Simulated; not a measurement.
# C: one candidate of a structure search, part 3 of 4

The task: take a trial cell of C to zero force and stress.

DFT PBE, scalar-relativistic, plane waves, PAW.

**6. Full relaxation**

The end of the coarse run is made exact in the group found at a tolerance of 0.06 Å and reduced to its primitive cell.

File input.yaml:

```yaml
crystal:
  lattice:
    - [-3.3506193954, 3.3506193954, 2.2732659161]
    - [3.3506193954, -3.3506193954, 2.2732659161]
    - [3.3506193954, 3.3506193954, -2.2732659161]
  atoms:
    - { symbol: C, position: [0.696614271, 0.3305004439, 0.3661138271] }
    - { symbol: C, position: [0.9643866169, 0.3305004439, 0.6338861729] }
    - { symbol: C, position: [0.3305004439, 0.9643866169, 0.6338861729] }
    - { symbol: C, position: [0.3305004439, 0.696614271, 0.3661138271] }
    - { symbol: C, position: [0.0356133831, 0.6694995561, 0.3661138271] }
    - { symbol: C, position: [0.303385729, 0.6694995561, 0.6338861729] }
    - { symbol: C, position: [0.6694995561, 0.0356133831, 0.3661138271] }
    - { symbol: C, position: [0.6694995561, 0.303385729, 0.6338861729] }
basis:
  ecutwfc: 420
kpoints:
  mp_grid: { grid: [10, 10, 10] }
hamiltonian:
  xc: pbe
scf:
  occupations: { method: gaussian, width: 0.1 }
output:
  forces: true
  stress: true
  eigenvalues: true
relax:
  adjacent_minimum: "off"
  f_tol: 0.01
  max_steps: 80
  cell: { stress_tol: 0.05 }
```

The run is started by

```console
$ dft run input.yaml --threads 1 --pin off --max-ram 2560MiB --backend cpu --events-out ev --progress --plain --runs-dir out
```

Standard output:

```text
Warning: RAYON_NUM_THREADS=1 ignored (pool sized by the plan → 1); use --threads N
Engine: dft, aarch64-unknown-linux-gnu
Pseudopotentials: kind: paw
Pseudopotential: C, paw, valence charge 4, recommended cutoff 420 eV (normal), C.paw
Functional definition: PBE
  parameter kappa = 0.804
  parameter beta = 0.06672455060314922
  exchange = pbe_x(kappa = kappa, mu = beta*pi^2/3)
  correlation = pbe_c(beta = beta)
Crystal: 8 atoms, lattice volume = 102.085 Å³
Basis set: ecut = 420 eV, 1991 PW (Γ), exchange–correlation on 72×72×72 points (8 copies of the dense FFT grid, shifted against one another)
Bands: 24, of which v1, the nominal top of the filled ones, is band 16 counted from 1 (15 counted from 0)
Symmetry: 16 space group operations
Space group: I4/mmm (ITA 139), of the structure as read, at distance tolerance 4.7e-5 Å
k-points: 102 of 1000
Non-local potential: C, projectors of the file, l = 0: 2, l = 1: 2, l = 2: 1
PAW form: soft (Blöchl's): semilocal exchange-correlation on the pseudo side does not see the compensation charge
PAW one-centre angular grid: C, 110 points (default); XC on 64 Gauss nodes
Initial density: superposition of atomic densities (neutral atoms: chi_scale 0, normalization atom), corrected by the library's trained network
Initial wavefunctions: pseudopotential atomic-orbital guess
Functional: x = pbe(κ = 0.804, μ = 0.2195149727645171), c = pbe(β = 0.06672455060314922)
SCF iter   1: F=—  HF=-1992.845976 eV  |F-HF|=—  |Δ(HF+E_count)|=         —  Δρ=2.95e-2  dr2=7.11e-1  ethr=1.77e-3  ⟨swp⟩=6.7  Hψ=12845  notcnv=0  defer=7
preconditioner: auto → none  [metal: Δε(μ)=0.103 eV  Ē_g=13.042 eV  σ=0.100 eV  W_gap=0.47  n_scr=16 (ndim 8)  ℏωp=20.8 eV  f_vac=0.150  D(μ)=0.29/eV (n_scr^D=0)  sad-step TF]
SCF iter   2: F=—  HF=-1992.713408 eV  |F-HF|=—  |Δ(HF+E_count)|=   1.33e-1  Δρ=1.49e-2  dr2=1.98e-1  ethr=1.77e-3  ⟨swp⟩=2.0  Hψ=3648  notcnv=0  defer=295
SCF iter   3: F=—  HF=-1992.669629 eV  |F-HF|=—  |Δ(HF+E_count)|=   4.38e-2  Δρ=9.85e-4  dr2=7.29e-4  ethr=6.19e-4  ⟨swp⟩=2.1  Hψ=3664  notcnv=0  defer=314
SCF iter   4: F=—  HF=-1992.670679 eV  |F-HF|=—  |Δ(HF+E_count)|=   1.05e-3  Δρ=1.77e-4  dr2=6.47e-5  ethr=2.28e-6  ⟨swp⟩=2.0  Hψ=3584  notcnv=0  defer=314
SCF iter   5: F=—  HF=-1992.670647 eV  |F-HF|=—  |Δ(HF+E_count)|=   3.19e-5  Δρ=8.43e-5  dr2=1.29e-5  ethr=2.02e-7  ⟨swp⟩=2.0  Hψ=3696  notcnv=0  defer=314
SCF iter   6: F=—  HF=-1992.670645 eV  |F-HF|=—  |Δ(HF+E_count)|=   1.92e-6  Δρ=1.71e-5  dr2=5.16e-7  ethr=4.04e-8  ⟨swp⟩=2.3  Hψ=3462  notcnv=0  defer=314
SCF iter   7: F=-1992.670645 eV  HF=-1992.670645 eV  |F-HF|=2.76e-9  |Δ(HF+E_count)|=   7.21e-8  Δρ=2.78e-6  dr2=1.22e-8  ethr=3.13e-10  ⟨swp⟩=12.5  Hψ=12993  notcnv=0
SCF 1 converged in 7 iterations: F = -1992.670645 eV  dr2 = 1.22e-8
relax step   1: F+E_penalty+E_count = -1992.67064522 eV  Δ(F+E_penalty+E_count) = +0.000e0 eV  max|allowed force component| = 4.049e-2 eV/Å  Δτ_max = 0.0000 Å  P = +0.292 GPa  Ω = 102.085 Å³  (7 SCF iters, dr2 threshold 1.00e-7 eV, accepted)
Crystal: 8 atoms, lattice volume = 105.682 Å³
Basis set: ecut = 420 eV, 2059 PW (Γ), exchange–correlation on 72×72×72 points (8 copies of the dense FFT grid, shifted against one another)
Initial density: handed on by an earlier stage of this run
Initial wavefunctions: those handed on with the density
iter 1 solved again at ethr=2.72e-5 eV; its pass at ethr=3.10e-3 eV (dr2=8.72e-3 eV) is discarded
SCF iter   1: F=—  HF=-1992.673524 eV  |F-HF|=—  |Δ(HF+E_count)|=         —  Δρ=3.62e-3  dr2=9.08e-3  ethr=2.72e-5  ⟨swp⟩=2.2  Hψ=16003  notcnv=0
preconditioner: auto → none  [metal: Δε(μ)=0.073 eV  Ē_g=13.160 eV  σ=0.100 eV  W_gap=0.38  n_scr=16 (ndim 8)  ℏωp=20.4 eV  f_vac=0.211  D(μ)=0.21/eV (n_scr^D=0)]
SCF iter   2: F=—  HF=-1992.671609 eV  |F-HF|=—  |Δ(HF+E_count)|=   1.92e-3  Δρ=1.49e-3  dr2=1.31e-3  ethr=2.72e-5  ⟨swp⟩=2.3  Hψ=3875  notcnv=0
SCF iter   3: F=—  HF=-1992.671591 eV  |F-HF|=—  |Δ(HF+E_count)|=   1.75e-5  Δρ=2.50e-4  dr2=3.70e-5  ethr=4.09e-6  ⟨swp⟩=2.3  Hψ=3302  notcnv=0
SCF iter   4: F=—  HF=-1992.671552 eV  |F-HF|=—  |Δ(HF+E_count)|=   3.96e-5  Δρ=7.26e-5  dr2=8.42e-6  ethr=1.16e-7  ⟨swp⟩=2.0  Hψ=3883  notcnv=0
SCF iter   5: F=-1992.671551 eV  HF=-1992.671551 eV  |F-HF|=7.80e-8  |Δ(HF+E_count)|=   1.04e-6  Δρ=1.17e-5  dr2=7.59e-8  ethr=1.08e-9  ⟨swp⟩=5.1  Hψ=12279  notcnv=0
SCF 2 converged in 5 iterations: F = -1992.671551 eV  dr2 = 7.59e-8
relax step   2: F+E_penalty+E_count = -1992.67155059 eV  Δ(F+E_penalty+E_count) = -9.054e-4 eV  max|allowed force component| = 2.578e-2 eV/Å  Δτ_max = 0.0160 Å  P = +0.138 GPa  Ω = 105.682 Å³  energy of the carried Pulay correction = -9.010e-3 eV  (5 SCF iters, dr2 threshold 3.46e-7 eV, accepted)
Crystal: 8 atoms, lattice volume = 108.977 Å³
Basis set: ecut = 420 eV, 2115 PW (Γ), exchange–correlation on 72×72×72 points (8 copies of the dense FFT grid, shifted against one another)
iter 1 solved again at ethr=2.32e-5 eV; its pass at ethr=3.10e-3 eV (dr2=7.42e-3 eV) is discarded
SCF iter   1: F=—  HF=-1992.667871 eV  |F-HF|=—  |Δ(HF+E_count)|=         —  Δρ=3.28e-3  dr2=7.67e-3  ethr=2.32e-5  ⟨swp⟩=2.1  Hψ=15485  notcnv=0
preconditioner: auto → none  [insulator: Δε(μ)=0.190 eV  Ē_g=13.146 eV  σ=0.100 eV  W_gap=0.81  n_scr=16 (ndim 8)  ℏωp=20.1 eV  f_vac=0.232  D(μ)=0.06/eV (n_scr^D=0)  ε∞_Penn≈3.3]
SCF iter   2: F=—  HF=-1992.666120 eV  |F-HF|=—  |Δ(HF+E_count)|=   1.75e-3  Δρ=1.32e-3  dr2=1.10e-3  ethr=2.32e-5  ⟨swp⟩=2.4  Hψ=3892  notcnv=0
SCF iter   3: F=—  HF=-1992.666074 eV  |F-HF|=—  |Δ(HF+E_count)|=   4.54e-5  Δρ=2.53e-4  dr2=4.82e-5  ethr=3.43e-6  ⟨swp⟩=2.2  Hψ=3188  notcnv=0
SCF iter   4: F=—  HF=-1992.666003 eV  |F-HF|=—  |Δ(HF+E_count)|=   7.09e-5  Δρ=7.68e-5  dr2=5.75e-6  ethr=1.51e-7  ⟨swp⟩=2.0  Hψ=3817  notcnv=0
SCF iter   5: F=—  HF=-1992.666004 eV  |F-HF|=—  |Δ(HF+E_count)|=   6.41e-7  Δρ=1.73e-5  dr2=2.02e-7  ethr=1.80e-8  ⟨swp⟩=2.9  Hψ=3979  notcnv=0
SCF iter   6: F=-1992.666004 eV  HF=-1992.666004 eV  |F-HF|=1.72e-9  |Δ(HF+E_count)|=   1.35e-7  Δρ=1.66e-6  dr2=1.96e-9  ethr=1.88e-10  ⟨swp⟩=7.0  Hψ=10750  notcnv=0
SCF 3 converged in 6 iterations: F = -1992.666004 eV  dr2 = 1.96e-9
relax step   3: F+E_penalty+E_count = -1992.66600395 eV  Δ(F+E_penalty+E_count) = +5.547e-3 eV  max|allowed force component| = 2.278e-2 eV/Å  Δτ_max = 0.0145 Å  P = +0.019 GPa  Ω = 108.977 Å³  energy of the carried Pulay correction = -1.700e-2 eV  (6 SCF iters, dr2 threshold 6.03e-8 eV, accepted)
[... from here on, the SCF cycles and remarks between the steps are left out ...]
relax step   4: F+E_penalty+E_count = -1992.66709599 eV  Δ(F+E_penalty+E_count) = -1.092e-3 eV  max|allowed force component| = 1.134e-2 eV/Å  Δτ_max = 0.0021 Å  P = +0.005 GPa  Ω = 108.560 Å³  energy of the carried Pulay correction = -1.600e-2 eV  (5 SCF iters, dr2 threshold 3.26e-8 eV, accepted)
relax step   5: F+E_penalty+E_count = -1992.66697355 eV  Δ(F+E_penalty+E_count) = +1.224e-4 eV  max|allowed force component| = 9.048e-3 eV/Å  Δτ_max = 0.0003 Å  P = -0.013 GPa  Ω = 108.611 Å³  energy of the carried Pulay correction = -1.612e-2 eV  (4 SCF iters, dr2 threshold 8.03e-9 eV, accepted)
relax step   6: F+E_penalty+E_count = -1992.68889616 eV  Δ(F+E_penalty+E_count) = -2.192e-2 eV  max|allowed force component| = 1.144e-2 eV/Å  Δτ_max = 0.0000 Å  P = +0.252 GPa  Ω = 108.611 Å³  stress off target by 2.92e-1 GPa  SCF on the basis re-selected at this cell (its energy is not comparable with the rows above)  (6 SCF iters)
relax step   7: F+E_penalty+E_count = -1992.68518984 eV  Δ(F+E_penalty+E_count) = +3.706e-3 eV  max|allowed force component| = 1.908e-2 eV/Å  Δτ_max = 0.0141 Å  P = +0.210 GPa  Ω = 112.061 Å³  energy of the carried Pulay correction = -8.539e-3 eV  (5 SCF iters, dr2 threshold 2.13e-7 eV, accepted)
relax step   8: F+E_penalty+E_count = -1992.64687514 eV  Δ(F+E_penalty+E_count) = +3.831e-2 eV  max|allowed force component| = 5.307e-1 eV/Å  Δτ_max = 0.0011 Å  P = -3.047 GPa  Ω = 115.194 Å³  energy of the carried Pulay correction = -1.748e-2 eV  (6 SCF iters, dr2 threshold 1.36e-7 eV, rejected (line search))
relax step   9: F+E_penalty+E_count = -1992.68262953 eV  Δ(F+E_penalty+E_count) = +2.560e-3 eV  max|allowed force component| = 9.770e-3 eV/Å  Δτ_max = 0.0045 Å  P = +0.112 GPa  Ω = 113.318 Å³  energy of the carried Pulay correction = -1.194e-2 eV  (7 SCF iters, accepted)
relax step  10: F+E_penalty+E_count = -1992.67889601 eV  Δ(F+E_penalty+E_count) = +3.734e-3 eV  max|allowed force component| = 3.057e-3 eV/Å  Δτ_max = 0.0051 Å  P = +0.010 GPa  Ω = 114.743 Å³  energy of the carried Pulay correction = -1.600e-2 eV  (5 SCF iters, dr2 threshold 3.69e-8 eV, accepted)
relax step  11: F+E_penalty+E_count = -1992.69752377 eV  Δ(F+E_penalty+E_count) = -1.863e-2 eV  max|allowed force component| = 3.803e-3 eV/Å  Δτ_max = 0.0000 Å  P = +0.107 GPa  Ω = 114.743 Å³  stress off target by 1.56e-1 GPa  SCF on the basis re-selected at this cell (its energy is not comparable with the rows above)  (6 SCF iters)
relax step  12: F+E_penalty+E_count = -1992.69258228 eV  Δ(F+E_penalty+E_count) = +4.941e-3 eV  max|allowed force component| = 9.026e-3 eV/Å  Δτ_max = 0.0106 Å  P = +0.091 GPa  Ω = 117.627 Å³  energy of the carried Pulay correction = -6.851e-3 eV  (5 SCF iters, dr2 threshold 6.11e-8 eV, accepted)
relax step  13: F+E_penalty+E_count = -1992.67358243 eV  Δ(F+E_penalty+E_count) = +1.900e-2 eV  max|allowed force component| = 3.713e-1 eV/Å  Δτ_max = 0.0015 Å  P = -1.559 GPa  Ω = 120.069 Å³  energy of the carried Pulay correction = -1.362e-2 eV  (6 SCF iters, dr2 threshold 2.90e-8 eV, rejected (line search))
relax step  14: F+E_penalty+E_count = -1992.68981975 eV  Δ(F+E_penalty+E_count) = +2.763e-3 eV  max|allowed force component| = 4.848e-3 eV/Å  Δτ_max = 0.0040 Å  P = +0.045 GPa  Ω = 118.795 Å³  energy of the carried Pulay correction = -9.962e-3 eV  (7 SCF iters, accepted)
relax step  15: F+E_penalty+E_count = -1992.68689992 eV  Δ(F+E_penalty+E_count) = +2.920e-3 eV  max|allowed force component| = 1.593e-3 eV/Å  Δτ_max = 0.0036 Å  P = +0.007 GPa  Ω = 119.862 Å³  energy of the carried Pulay correction = -1.298e-2 eV  (5 SCF iters, dr2 threshold 7.24e-9 eV, accepted)
relax step  16: F+E_penalty+E_count = -1992.70084140 eV  Δ(F+E_penalty+E_count) = -1.394e-2 eV  max|allowed force component| = 2.451e-3 eV/Å  Δτ_max = 0.0000 Å  P = +0.030 GPa  Ω = 119.862 Å³  stress off target by 6.34e-2 GPa  SCF on the basis re-selected at this cell (its energy is not comparable with the rows above)  (6 SCF iters)
relax step  17: F+E_penalty+E_count = -1992.69664319 eV  Δ(F+E_penalty+E_count) = +4.198e-3 eV  max|allowed force component| = 4.534e-3 eV/Å  Δτ_max = 0.0074 Å  P = +0.035 GPa  Ω = 121.996 Å³  energy of the carried Pulay correction = -4.709e-3 eV  (6 SCF iters, dr2 threshold 1.00e-8 eV, accepted)
relax step  18: F+E_penalty+E_count = -1992.69503115 eV  Δ(F+E_penalty+E_count) = +1.612e-3 eV  max|allowed force component| = 1.171e-3 eV/Å  Δτ_max = 0.0022 Å  P = -0.001 GPa  Ω = 122.684 Å³  energy of the carried Pulay correction = -6.354e-3 eV  (7 SCF iters, accepted)
iter 1 solved again at ethr=4.29e-7 eV; its pass at ethr=3.10e-3 eV (dr2=1.37e-4 eV) is discarded
SCF iter   1: F=—  HF=-1992.701724 eV  |F-HF|=—  |Δ(HF+E_count)|=         —  Δρ=1.18e-4  dr2=2.54e-6  ethr=4.29e-7  ⟨swp⟩=3.2  Hψ=19289  notcnv=0
preconditioner: auto → none  [insulator: Δε(μ)=0.471 eV  Ē_g=13.033 eV  σ=0.100 eV  W_gap=1.00  n_scr=16 (ndim 8)  ℏωp=19.0 eV  f_vac=0.313  D(μ)=0.00/eV (n_scr^D=0)  ε∞_Penn≈3.1]
SCF iter   2: F=—  HF=-1992.701639 eV  |F-HF|=—  |Δ(HF+E_count)|=   8.47e-5  Δρ=5.89e-5  dr2=5.53e-7  ethr=7.94e-9  ⟨swp⟩=2.0  Hψ=3857  notcnv=0
SCF iter   3: F=—  HF=-1992.701644 eV  |F-HF|=—  |Δ(HF+E_count)|=   4.65e-6  Δρ=1.12e-5  dr2=1.03e-7  ethr=1.73e-9  ⟨swp⟩=2.0  Hψ=3839  notcnv=0
SCF iter   4: F=—  HF=-1992.701644 eV  |F-HF|=—  |Δ(HF+E_count)|=   8.69e-8  Δρ=1.96e-6  dr2=1.20e-9  ethr=3.23e-10  ⟨swp⟩=2.0  Hψ=3790  notcnv=0
SCF iter   5: F=-1992.701644 eV  HF=-1992.701644 eV  |F-HF|=1.25e-10  |Δ(HF+E_count)|=   2.98e-9  Δρ=4.36e-7  dr2=5.95e-11  ethr=1.00e-12  ⟨swp⟩=4.1  Hψ=11227  notcnv=0
SCF 19 converged in 5 iterations: F = -1992.701644 eV  dr2 = 5.95e-11
relax step  19: F+E_penalty+E_count = -1992.70164402 eV  Δ(F+E_penalty+E_count) = -6.613e-3 eV  max|allowed force component| = 1.908e-3 eV/Å  Δτ_max = 0.0000 Å  P = +0.009 GPa  Ω = 122.684 Å³  stress off target by 3.35e-2 GPa  SCF on the basis re-selected at this cell (its energy is not comparable with the rows above)  (5 SCF iters)
basis re-selected at this cell: Δ(F+E_penalty+E_count) = -6.613e-3 eV, ΔP = +0.010 GPa vs the last step (what re-selecting the basis moved, of the pressure what is left beyond the Pulay correction that the steps carried, after the strain that the cell walked since its last selection, with what the two solves' SCF thresholds leave and, on support functions, any second-order correction that the steps lacked; it is no measure of the basis error at this ecutwfc). This SCF's stress stands 3.35e-2 GPa from its target on what of the cell is left free (relax.cell.stress_tol is 5.00e-2 GPa) and its largest allowed force component is 1.91e-3 eV/Å (relax.f_tol is 1.00e-2 eV/Å): within both
SCF converged after 5 iterations
Free energy (F): -1992.701644 eV
Harris-Foulkes:  -1992.701644 eV  (|F-HF|=1.25e-10)
Internal energy: -1992.701642 eV  (E = F + TS)
E sigma→0 (E₀):  -1992.701643 eV
Entropy (-TS):   -0.000002 eV (-0.000 meV/atom)
Fermi energy:    1.981036 eV
--- Per-component energies (eV) ---
  E_band       = -220.546018
  E_kinetic    = 705.575638
  E_local      = -2445.691427  (includes V_loc(G=0)·N_el)
  E_nonlocal   = 218.043710
  E_hartree    = 909.507318
  E_xc         = -378.703530
  E_vxc        = -468.289888  (∫ρ·V_xc dr)
  E_paw        = -790.591664  (= ΣΔE_a)
  E_vpaw       = -49.198679  (= ΣTr[D̂ρ^β])
  E_aug_tail   = 0.000050  (compensation charges beyond the density's cutoff)
  E_ewald      = -210.841738
  E_smearing   = -0.000002  (= −TS)
  E_closure    = 0.000000  (closes the sum)
  Σ components = -1992.701644   (vs F -1992.701644, Δ=0.00e0)
--- Forces (eV/Å), atoms counted from 1 ---
  atom   1  C      0.00000000    -0.00061883     0.00190811
  atom   2  C      0.00000000     0.00061883     0.00190811
  atom   3  C      0.00061883     0.00000000     0.00190811
  atom   4  C     -0.00061883     0.00000000     0.00190811
  atom   5  C     -0.00000000    -0.00061883    -0.00190811
  atom   6  C     -0.00000000     0.00061883    -0.00190811
  atom   7  C     -0.00061883    -0.00000000    -0.00190811
  atom   8  C      0.00061883     0.00000000    -0.00190811
  max |Σ_I F_I| component: 6.94e-18 eV/Å
--- Stress (GPa, compression-positive) ---
        0.030661      -0.000000      -0.000000
       -0.000000       0.030661       0.000000
       -0.000000       0.000000      -0.033511
  P = ⅓ Tr σ = 0.0093 GPa (0.093 kbar)
--- Band table (eV; the first three rows and the last of 102) ---
  k-point 0: bands = ["-20.4923", "-16.9952", "-12.5278", "-10.9606", "-10.9606", "-6.7252", "-6.7252", "-6.5504", "-5.5583", "-5.5583", "-4.2096", "-2.4709", "-0.9153", "-0.6009", "0.4299", "1.5154", "2.9672", "2.9672", "5.5770", "5.5770", "6.0087", "6.8969", "7.7564", "10.1002"]
  k-point 1: bands = ["-20.4918", "-16.9954", "-12.5287", "-10.9723", "-10.9591", "-6.7258", "-6.7181", "-6.5358", "-5.5599", "-5.5530", "-4.1932", "-2.4900", "-0.8930", "-0.6102", "0.4083", "1.5265", "2.8963", "3.0130", "5.5424", "5.6015", "6.0236", "6.8610", "7.8191", "9.6507"]
  k-point 2: bands = ["-20.4904", "-16.9961", "-12.5314", "-11.0024", "-10.9551", "-6.7274", "-6.6994", "-6.4985", "-5.5642", "-5.5391", "-4.1503", "-2.5393", "-0.8306", "-0.6363", "0.3543", "1.5562", "2.7103", "3.1334", "5.4594", "5.6642", "6.0548", "6.7680", "7.9496", "9.2102"]
  k-point 101: bands = ["-20.4814", "-17.0008", "-12.5492", "-11.0600", "-11.0600", "-6.6546", "-6.6546", "-6.2638", "-5.5174", "-5.5174", "-3.8610", "-2.9067", "-0.7912", "-0.3827", "-0.0236", "1.7359", "2.8920", "2.8920", "5.5661", "5.5661", "6.1868", "6.2340", "7.7022", "8.0679"]
--- Relaxed structure (15 steps of the walk, 13 accepted, 4 SCFs on fresh bases) ---
  F+E_penalty+E_count = -1992.70164402 eV   max|allowed force component| = 1.908e-3 eV/Å   (the final SCF, on the basis selected at the relaxed cell)
  cell:  # Å, volume = 122.6836 Å³
    - [-3.6699089542177137, 3.6699089542177137, 2.277277107878981]
    - [3.6699089542177137, -3.6699089542177137, 2.277277107878981]
    - [3.6699089542177137, 3.6699089542177137, -2.277277107878981]
  atoms:
    - { symbol: C, position: [0.7087286294927366, 0.33069084683569316, 0.37803778265704363] }
    - { symbol: C, position: [0.9526530641786497, 0.3306908468356932, 0.6219622173429566] }
    - { symbol: C, position: [0.3306908468356932, 0.9526530641786497, 0.6219622173429566] }
    - { symbol: C, position: [0.33069084683569316, 0.7087286294927366, 0.37803778265704363] }
    - { symbol: C, position: [0.047346935821350494, 0.6693091531643068, 0.3780377826570437] }
    - { symbol: C, position: [0.29127137050726326, 0.6693091531643068, 0.6219622173429564] }
    - { symbol: C, position: [0.6693091531643068, 0.047346935821350494, 0.3780377826570437] }
    - { symbol: C, position: [0.6693091531643068, 0.29127137050726326, 0.6219622173429564] }
```

Wall time 5 min (1 thread of Arm Neoverse V1, shared host); peak memory 0.53 GiB.

Relaxation path:

| step | E - E(step 1) (eV/cell) | largest force component (eV/Å) | pressure (GPa) | volume (Å³) |
| --- | --- | --- | --- | --- |
| 1 | 0.0000 | 0.0405 | 0.29 | 102.08 |
| 2 | -0.0009 | 0.0258 | 0.14 | 105.68 |
| 3 | 0.0046 | 0.0228 | 0.02 | 108.98 |
| 4 | 0.0035 | 0.0113 | 0.01 | 108.56 |
| 5 | 0.0037 | 0.0090 | -0.01 | 108.61 |
| 6 | -0.0183 | 0.0114 | 0.25 | 108.61 |
| 7 | -0.0145 | 0.0191 | 0.21 | 112.06 |
| 8 | 0.0238 | 0.5307 | -3.05 | 115.19 |
| 9 | -0.0120 | 0.0098 | 0.11 | 113.32 |
| 10 | -0.0083 | 0.0031 | 0.01 | 114.74 |
| 11 | -0.0269 | 0.0038 | 0.11 | 114.74 |
| 12 | -0.0219 | 0.0090 | 0.09 | 117.63 |
| 13 | -0.0029 | 0.3713 | -1.56 | 120.07 |
| 14 | -0.0192 | 0.0048 | 0.05 | 118.80 |
| 15 | -0.0163 | 0.0016 | 0.01 | 119.86 |
| 16 | -0.0302 | 0.0025 | 0.03 | 119.86 |
| 17 | -0.0260 | 0.0045 | 0.04 | 122.00 |
| 18 | -0.0244 | 0.0012 | 0.00 | 122.68 |
| 19 | -0.0310 | 0.0019 | 0.01 | 122.68 |

Step 1 is the start. Steps 6, 11, 16, 19 each repeat the geometry before them on a plane-wave basis chosen anew, so the energy can jump there without any move. Steps 8, 13 were tried and not accepted. The walk judges its steps with a correction for the finite basis (Pulay term) that this column leaves out, so accepted steps can climb here and lower ones be refused.

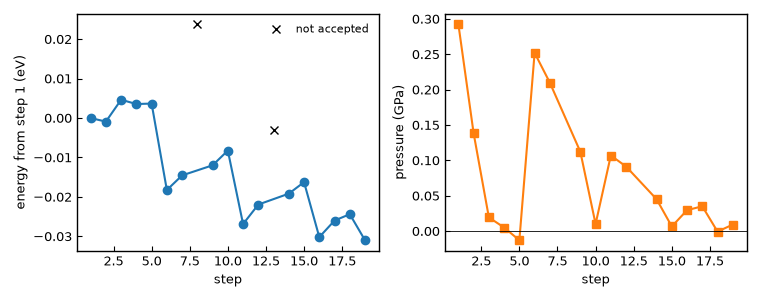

Energy and pressure along the relaxation.

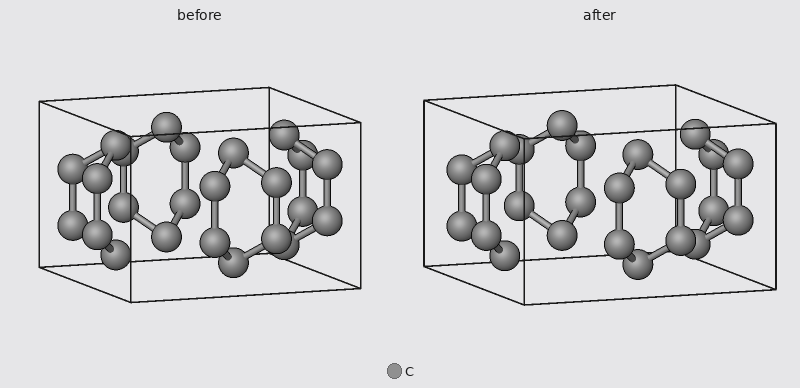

The structure before (left) and after (right) the relaxation, drawn at the same scale.

Lengths and angles in the start's conventional setting:

|  | before | after | change |
| --- | --- | --- | --- |
| a (Å) | 6.701 | 7.340 | +9.5 % |
| b (Å) | 6.701 | 7.340 | +9.5 % |
| c (Å) | 4.547 | 4.555 | +0.2 % |
| volume (Å³/atom) | 12.76 | 15.34 | +20.2 % |
| shortest distance (Å) | 1.465 | 1.464 | -0.1 % |
| space group (0.01 Å) | I4/mmm | I4/mmm | same |

The end holds layers, chains or molecules that no bond joins, and this functional has no dispersion term, so the space between them comes out too large.

Forces and stress were held to the start's 16 operations: a distortion of lower symmetry was not tested.

(Continued in part 4 of 4.)
